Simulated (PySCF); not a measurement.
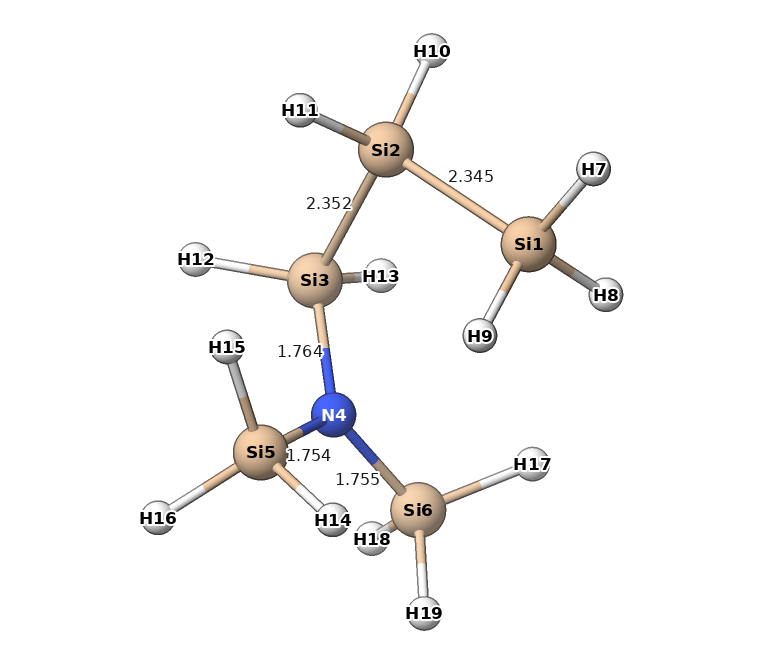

Bond lengths are marked in Å; every bond is drawn as one stick. The geometry was computed by an optimisation with PBE0-D3(BJ)/def2-SVP. No frequency run is at hand to confirm it as a minimum.

Q: Assign a bond order to each marked bond.

A: Si1–Si2 single; Si2–Si3 single; Si3–N4 single; N4–Si5 single; N4–Si6 single.

Q: Give the structure as SMILES.

A: [SiH3][SiH2][SiH2]N([SiH3])[SiH3]

Timing: the PBE0-D3(BJ)/def2-SVP geometry optimisation behind this (19 atoms in its input) needed 6.8 min of wall time on one thread (processor not recorded).
